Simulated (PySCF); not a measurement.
**C$_{2}$H$_{9}$ClS$_{2}$Si$_{3}$: density, localisation and related maps**

```xyz
17

Si   -0.7447    2.4111   -0.0058
S    -0.0532    0.6980   -1.1059
C    -0.6052   -0.5822    0.0134
Si   -2.1486   -1.4851   -0.5918
C     0.0512   -0.8893    1.1240
S     1.5337   -0.1787    1.7684
Si    2.9170   -0.2335    0.1058
Cl    2.5092   -1.8028   -1.0714
H    -2.1512    2.1738    0.2960
H     0.0432    2.5614    1.2085
H    -0.5258    3.4771   -0.9688
H    -3.2269   -0.4976   -0.6734
H    -1.8596   -2.0308   -1.9142
H    -2.4678   -2.5316    0.3771
H    -0.3453   -1.6426    1.7890
H     2.8969    1.0149   -0.6328
H     4.1700   -0.4502    0.8088
```

Geometry: GFN2-xTB.

The calculation used PBE0/pcSseg-1, SCF density, gas phase, non-relativistic (PySCF 2.14.0).

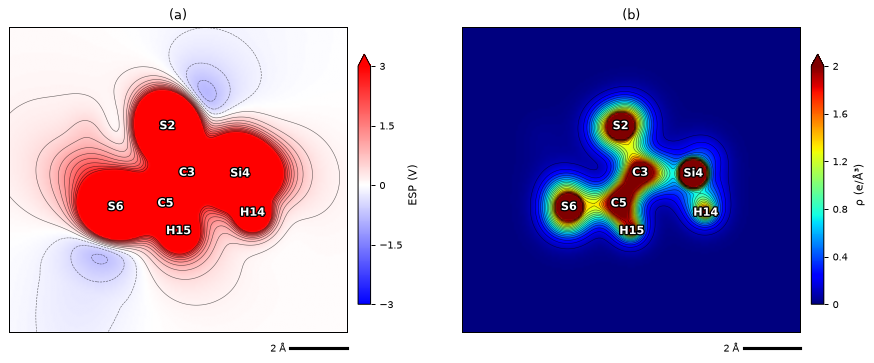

Figure 1. (a) molecular electrostatic potential; (b) electron density on the plane of atoms C3, C5 and S6.

What do the fields say about this system?

Answer.
- The plane passes through S, C, Si and H nuclei.
- C–C (1.33 Å): the density is about 2.3 e/Å³ at the midpoint.
- C–S (1.77 Å): ρ at the midpoint is about 1.3 e/Å³.
- C–Si (1.89 Å): the density is about 0.92 e/Å³ at the midpoint.
- C–H (1.08 Å): ρ at the midpoint is about 2.1 e/Å³.
- Si–H (1.46 Å): ρ at the midpoint is about 0.81 e/Å³.
- In this plane, outside the dense part of the molecule, the potential is most negative (−0.8 V) near S2.

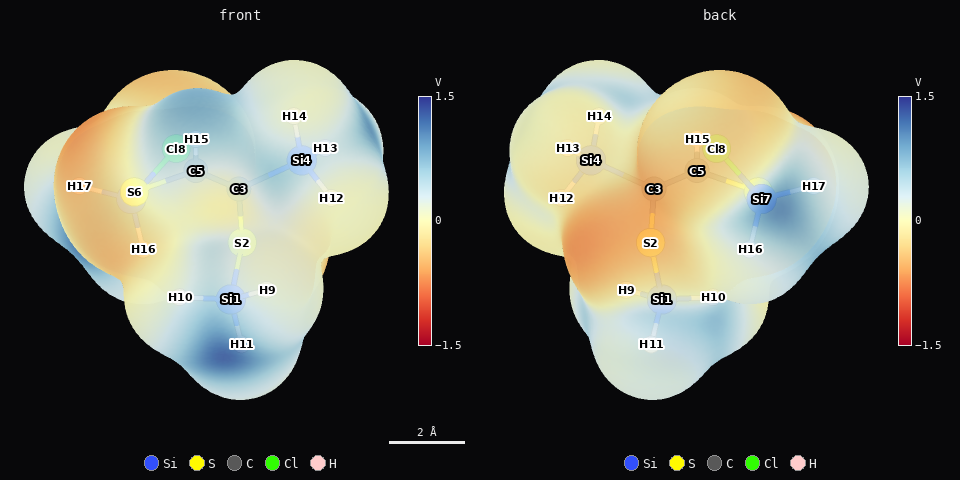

Figure 2. The electrostatic potential painted on the density surface at 0.001 e/bohr³, seen from the front and from behind; the colour scale runs from red (negative) to blue (positive).

Describe the electrostatic potential map.

Answer. The most negative region (about −0.7 V, or −16 kcal/mol for a unit charge) lies over S2 and S6, the most positive (about +1.2 V, or +28 kcal/mol for a unit charge) over Si1.

Timing: the PBE0/pcSseg-1 NMR shielding run behind this (17 atoms in its input) took 1.9 min of wall time on one thread of Arm Neoverse N1, with a peak memory of 1.1 GiB. The host was shared with other jobs, which can slow a run.
